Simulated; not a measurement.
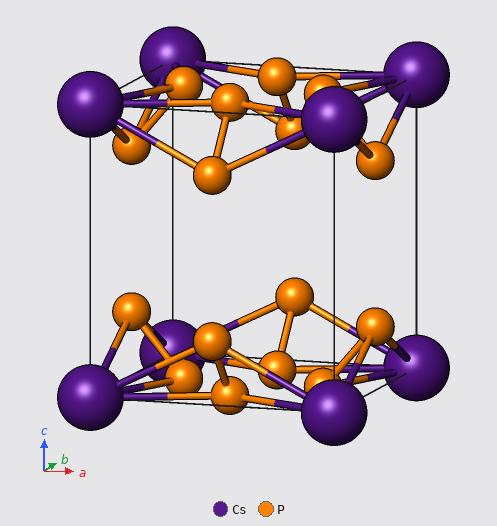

A ball-and-stick rendering, viewed slightly off an axis. The frame is the conventional unit cell; atoms at its boundary are shown with their periodic copies. Cell: a = 6.59 Å, b = 6.59 Å, c = 7.64 Å, α = 90.00°, β = 90.00°, γ = 90.00°.

The initial geometry was a structure type filled with these elements by a generator (whether the compound takes this form wasn't checked). Earlier steps of the study may have refined or changed the cell and positions. The program was used for an electronic-structure calculation on it.

Q: Characterise what is shown.

A: The stoichiometry is CsP₈. The lattice is primitive tetragonal and the space group P4/mmm (No. 123). With Z = 1, the cell contains 1 Cs, 8 P. About every Cs there are 16 P at about 3.6 to 3.7 Å. About every P there are two Cs and two P (about 3.6 to 3.7 Å to Cs, 2.2 Å to P). The bonds build CsP8 layers parallel to (001).

Electronic-structure method: unnamed code, DFT PBE, scalar-relativistic, plane waves, PAW. Parameters: E_cut = 420 eV, Brillouin-zone sampling on a 6×6×6 mesh, Gaussian smearing of 0.1 eV, no spin polarisation.

Q: Predict the gap.

A: A metal: bands cross the Fermi level.

Q: What charge does Bader's analysis assign to each element?

A: Cs +0.74 e; P -0.09 e.

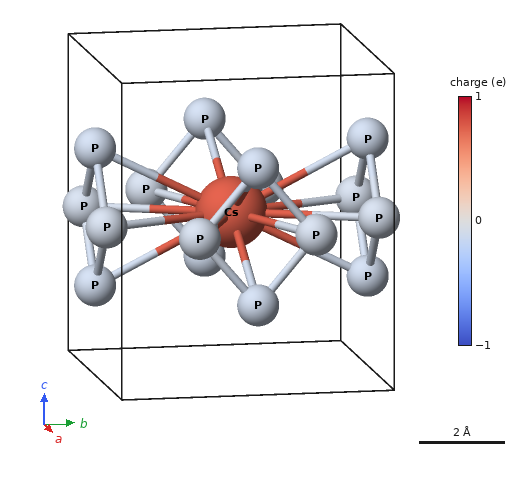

The atoms coloured by those charges. The run's cell of 9 atoms is drawn, so axes and origin can differ from the first picture.

Q: Is the structure in equilibrium?

A: Yes. All forces vanish to within 0.01 eV/Å. The pressure is 0.0 GPa, close to zero.

The PBE single point behind this (9 atoms in its input) took 4.5 min of wall time on one thread of Arm Neoverse V1, with a peak memory of 1.3 GiB. Launch command: `dft run input.yaml --threads 1 --pin off --max-ram 2560MiB --backend cpu --events-out ev --progress --plain --runs-dir out`. The host was shared with other jobs. The program was a development build.
